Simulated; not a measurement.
# CaSiS3 (model cell, started as cubic perovskite with Si in the octahedra), mode at q = (0.25, -0.5, -0.5) of 173.0i cm⁻¹, pattern of space group no. 69: energy from the parent against largest atomic shift, fitted and tested on a withheld row

System: CaSiS3 (model cell, started as cubic perovskite with Si in the octahedra), mode at q = (0.25, -0.5, -0.5) of 173.0i cm⁻¹, pattern of space group no. 69, 4 Ca, 4 Si and 12 S in the cell. Cell as run: a = 6.393, b = 6.393, c = 10.109 Å, angles 71.6, 71.6, 90.0°, 20 atoms. From the study “CaSiS3 (model cell, started as cubic perovskite with Si in the octahedra): following an unstable mode”.

Method: DFT LDA, scalar-relativistic, plane waves, PAW; PAW set soft_1. Settings shared by all rows: cutoff 420 eV, Methfessel-Paxton occupations, smearing width 0.2 eV. Each path keeps the symmetry of its pattern, so a lower phase may lie along a pattern not tried. A phonon run warned that its eigensolver left some bands unconverged in a pass. The starting cell was built on a prototype and not taken from a measurement, so the phase need not exist.

Results; the value marked ? is withheld:

| largest atomic shift (Å) | energy from the parent (meV/atom) |
| --- | --- |
| 0 | 0.00 |
| 0.04 | -0.49 |
| 0.08 | -1.93 |
| 0.14 | ? |
| 0.22 | -12.73 |
| 0.32 | -23.32 |
| 0.45 | -35.94 |
| 0.6 | -41.14 |

Q: Fit the rows given and predict the energy from the parent at largest atomic shift = 0.14 Å.

**Law.** Measured from the parent, where it is zero, the energy is expanded in even powers of the amplitude, as for a mode whose two signs are alike. In symbols, E = c2 u² + c4 u⁴ + c6 u⁶, with energy from the parent in meV/atom.

**Fit.** Least squares on 6 rows gives c2 = -291.08, c4 = 652.935 and c6 = -449.586.

| largest atomic shift (Å) | computed | fit | computed − fit |
| --- | --- | --- | --- |
| 0.04 | -0.49 | -0.464 | -0.026 |
| 0.08 | -1.93 | -1.836 | -0.094 |
| 0.22 | -12.73 | -12.610 | -0.120 |
| 0.32 | -23.32 | -23.443 | 0.123 |
| 0.45 | -35.94 | -35.903 | -0.037 |
| 0.6 | -41.14 | -41.144 | 0.004 |

The quadratic term is negative, so the parent is unstable along this mode; the fit's minimum lies at u = 0.59 Å, 41.2 meV/atom down.

**Prediction.** At largest atomic shift = 0.14 Å the law predicts -5.458 meV/atom. The computed value is -5.64 meV/atom, 0.182 below the prediction. The row lies between fitted rows, so this is an interpolation. The miss is 2.2 times the rms residual of the fit, 0.082.

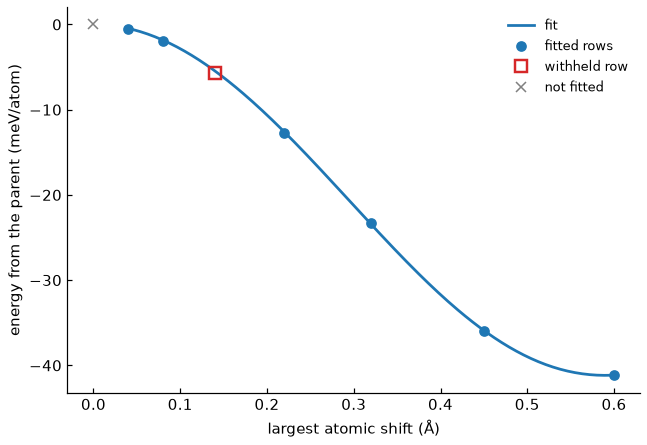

The rows, the fitted law and the withheld row.

Measured cost of this study's runs, whether or not they are used above (LDA, CaSiS3, cutoff 420 eV), all on 4 threads of Arm Neoverse V1, shared host:

| run | atoms | k-mesh | q-mesh | runs | wall time |
| --- | --- | --- | --- | --- | --- |
| SCF | 5 | 4×4×4 | – | 1 | 0.55 s |
| cell relaxation | 5 | 4×4×4 | – | 1 | 1.8 s |
| cell relaxation | 5 | 8×8×8 | – | 2 | 3.9 to 4.9 s each |
| DFPT phonons | 5 | 8×8×8 | – | 1 | 27 s |
| DFPT phonons | 5 | 8×8×8 | 4×4×4 | 1 | 11 min |
| SCF | 10 | 8×8×8 | – | 26 | 4 to 20 s each |
| cell relaxation | 10 | 8×8×8 | – | 6 | 29 s to 1.9 min each |
| DFPT phonons | 10 | 8×8×8 | – | 2 | 8.3 to 13 min each |
| cell relaxation | 10 | 6×6×6 | – | 1 | 13 s |
| DFPT phonons | 10 | 6×6×6 | – | 1 | 4.8 min |
| SCF | 20 | 6×6×6 | – | 24 | 22 to 47 s each |
| cell relaxation | 20 | 6×6×6 | – | 2 | 3.7 to 5.3 min each |

[Hosts, paths, dates, database ids (printed as entryN), source tags and the programs' standing remarks are cut or masked in the printed files.]
